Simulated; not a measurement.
**Abstraction of H: HNCO + GeH2(CC)Cl → NCO + C2H3ClGe**

Species: HNCO (isocyanic acid) `N=C=O`, singlet; GeH2(CC)Cl, doublet; NCO `[N]=C=O`, doublet; C2H3ClGe `C#[C][GeH2][Cl]`, singlet. A radical takes H: the energy is the difference in strength between the N–H bond broken and the C–H bond made.

Shapes, held fixed at every level: PBE0-D4/def2-TZVP. Programs: an electronic-structure code. The zero-point and thermal change to 298 K, harmonic and unscaled (PBE0-D4/def2-TZVP), is -0.7 kJ/mol.

```csv
level,kind,ΔH(298 K) (kJ/mol),core time (sum over the molecules)
HF/def2-SVP,Hartree–Fock,-74.2,–
HF/def2-TZVPP,Hartree–Fock,-81.5,–
SPW92/def2-TZVPP,LDA,-74.3,21 s
B3LYP-D4/def2-TZVPP,global hybrid,-101.0,70 s
r2SCAN0-D4/def2-TZVPP,global hybrid,-86.2,97 s
wB97M-V/def2-TZVPP,range-separated hybrid,-104.9,3.6 min
wB97X-V/def2-TZVPP,range-separated hybrid,-105.5,2.7 min
B2PLYP/def2-TZVPP,double hybrid,-95.9,91 s
```

B2PLYP/def2-TZVPP gives ΔH(298 K) = -95.9 kJ/mol; the levels span -105.5 to -74.2. The median of the levels is -91.0. No measured value is set beside it here. Spin contamination: GeH2(CC)Cl (⟨S²⟩ up to 1.16), NCO (⟨S²⟩ up to 0.84). Open shells run unrestricted. Relativity is left out for Ge. Outer-core shells of Ge are correlated, in sets that cover them unevenly. Core time is wall time times threads, on shared x86 and Arm servers, and rough.

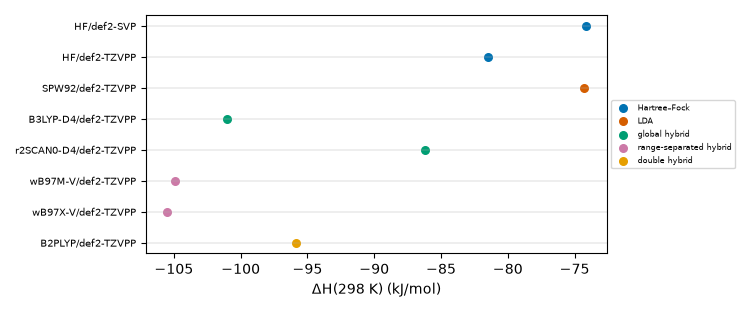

The values of the table, level by level.

Timing: 36 timed runs behind this (inputs of 3 to 7 atoms) took 0.55 s to 3.8 min of wall time each (median 4.3 s), on 2 to 4 threads of Arm Neoverse V1 (where recorded). Of these: B3LYP-D4/def2-TZVPP single point (4 runs), 1.5 to 12 s each; PBE0-D4/def2-TZVP vibrational analysis (4 runs), 13 to 96 s each. Each time covers all that its run computed. Some hosts were shared, so the times are rough. The program was a development build.
